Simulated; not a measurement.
System: the neutral actinium atom, configuration [Rn] 6d1 7s2 (high spin). All runs are scalar-relativistic, spin-polarised and spherical, computed with the in-house radial solver. Wanted, and plotted below: the eigenvalue (eV) of the 7s down orbital by 6 methods.

The deepest is B86b + PBE correlation (−3.74) and the shallowest exchange-only LDA (−2.96), a spread of 0.778 eV. In order (eV): B86b + PBE correlation (−3.74), TASK exchange + PW92 (−3.67), SOGGA (−3.65), XLYP (−3.64), exchange-only PBE (−3.04), exchange-only LDA (−2.96).

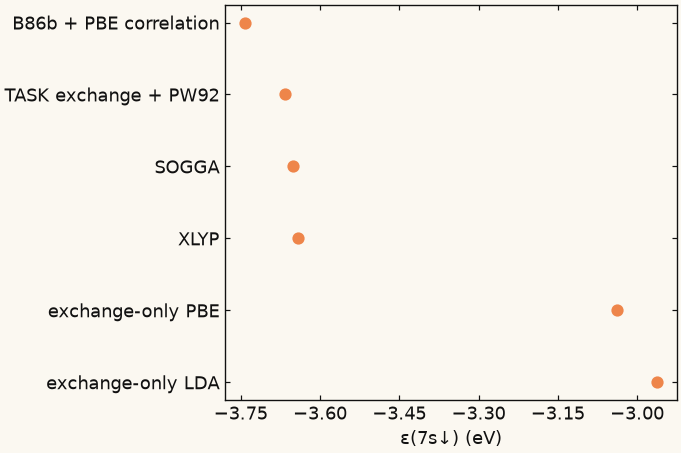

Cost: 6 timed runs behind this took 0.32 to 0.39 s of wall time each (median 0.36 s), on one thread (processor not recorded).
